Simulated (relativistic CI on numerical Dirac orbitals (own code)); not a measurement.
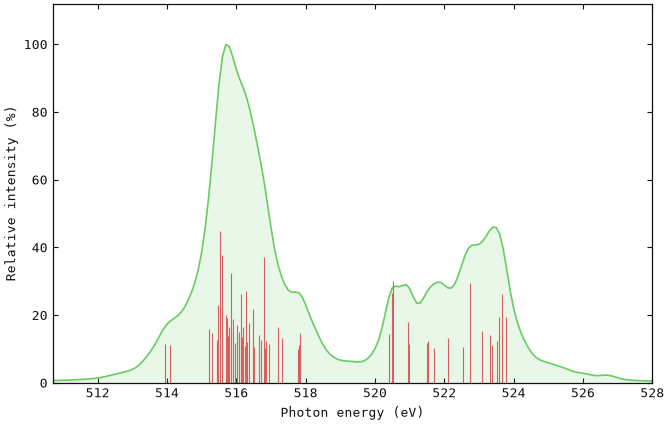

Computed core-level spectrum (absorption) of an ion of charge +2 in a field of Td symmetry with 10Dq = −3,850 cm⁻¹. Sticks are the strongest transitions, on a scale of their own. Multiplet model: relativistic Dirac–Coulomb–Breit theory, one configuration a step, Slater integrals scaled by 0.7, 300 K, Voigt broadening (Lorentzian 0.4 eV, Gaussian 0.3 eV full widths), computed with a radial Dirac CI code.

> Which element and which edge or line is it?

L₂,₃ X-ray absorption of V²⁺, initial configuration [Ar] 3d³. The main maxima lie at 515.7 eV (100), 520.9 eV (29), 521.8 eV (30) and 523.4 eV (46), heights in % of the largest; the centroid is at 518.5 eV. The ground state has S = 1.50.

Note: free-ion energies, so absolute edge positions are off by a few eV from solids.
